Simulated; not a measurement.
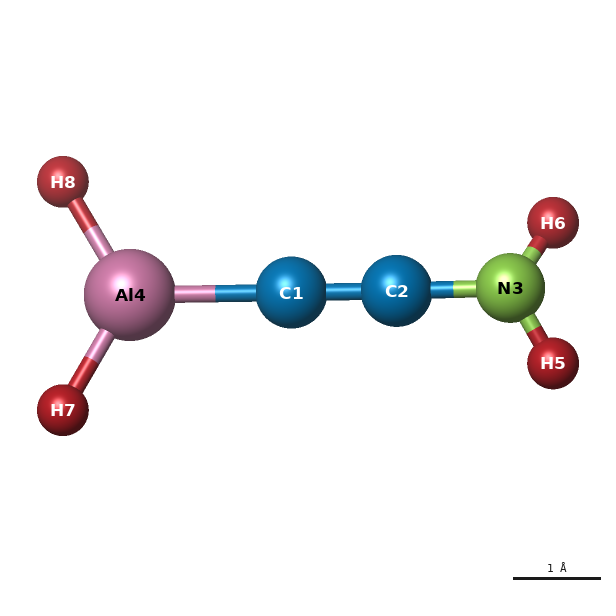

The view is orthographic, and the bar gives the scale. The computed structure is the end point of a PBE0-D4/def2-TZVP optimisation. No frequency run is at hand to confirm it as a minimum.

Reconstruct the coordinates (Å) as seen: x to the right, y up, z towards the viewer, origin at the mean of the atomic positions.

```xyz
8
C2H4AlN
C   -0.33   0.01   0.02
C    0.89   0.03   0.09
N    2.21   0.06   0.20
Al  -2.21  -0.02  -0.07
H    2.70  -0.82   0.24
H    2.70   0.82  -0.24
H   -2.98  -1.36   0.27
H   -2.98   1.29  -0.50
```

The PBE0-D4/def2-TZVP run behind this (8 atoms in its input) needed 23 s of wall time on 2 threads of Intel Xeon Platinum 8259CL. The host was shared with other jobs. The program was a development build.
